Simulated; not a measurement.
## Run report: CBFN, single-point calculation

CBFN, multiplicity 2, computed with RPA (PBE)/def2-SVP, UKS.

The geometry was optimised with B3LYP/def2-SVP.

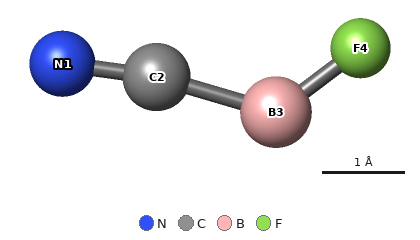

**Figure 1.** The structure as given in the input (ball-and-stick view, seen on its broad side; atoms are numbered from 1 in the order of the input). Bond lengths as drawn: B–C 1.53 Å, B–F 1.30 Å and C–N 1.17 Å.

The input
```yaml
basis:
  gaussian: {orbitals: def2-SVP}
crystal:
  periodic: [false, false, false]
  atoms:
    - {symbol: N, position_ang: [-0.802907, 1.797283, 0.776062]}
    - {symbol: C, position_ang: [-0.263761, 0.836677, 0.396455]}
    - {symbol: B, position_ang: [0.247930, -0.472732, -0.195715]}
    - {symbol: F, position_ang: [1.447439, -0.956928, -0.076502]}
magnetization: {spin_polarized: true, initial_magnetization: 1}
hamiltonian: {xc: pbe}
correlation: {method: rpa, frozen_orbitals: {B: 1, C: 1, F: 1, "N": 1}}
```

Hardware: 1 thread of Arm Neoverse V2, 112 GiB of memory available, shared host.

Launched with:
```bash
dft run job.yaml --threads 1 --pin off --max-ram 3480MiB --events-out events.jsonl --progress --plain --runs-dir runs
```

Output
```
Functional definition: PBE
  name "PBE"
  parameter kappa = 0.804
  parameter beta = 0.06672455060314922
  exchange = pbe_x(kappa = kappa, mu = beta*pi^2/3)
  correlation = pbe_c(beta = beta)
558 factors; integrals over basis functions are off by at most 7.1e-4 eV
mean field evaluation 1: about -5901.6945 eV, gradient 3.3e1 eV
mean field evaluation 2: about -5901.6891 eV, gradient 3.3e1 eV
mean field evaluation 4: about -5904.0796 eV, gradient 2.8e1 eV
mean field evaluation 8: about -5907.6417 eV, gradient 5.6e-1 eV
mean field evaluation 16: about -5907.6417 eV, gradient 2.1e-4 eV
mean field evaluation 32: about -5906.0525 eV, gradient 1.1e0 eV
mean field -5907.64166585 eV, -217.1018268768 hartree, gradient 5.1e-6 eV, S^2 0.752621; 3 other end points of the search recorded, 0 dependent functions left out
4 core orbitals not correlated: weight in the atoms' cores, before any rotation towards them, 1.000 or more for the frozen orbitals, at most 0.000 for the correlated occupied ones
reference -5883.53894654 eV, -216.2160682793 hartree; 10, 9 occupied and 42, 43 virtual orbitals, 558 factors
Total energy: -5904.81469077 eV, -216.9979374588 hartree
```

Summary

```tsv
quantity	value
outcome	converged
total energy	−216.997937 hartree
SCF energy	−217.101828 hartree
correlation energy	−0.781869 hartree
basis functions	56
⟨S²⟩	0.753
SCF solution under orbital rotations	stable
wall time	3.9 s
peak memory	0.12 GiB
```
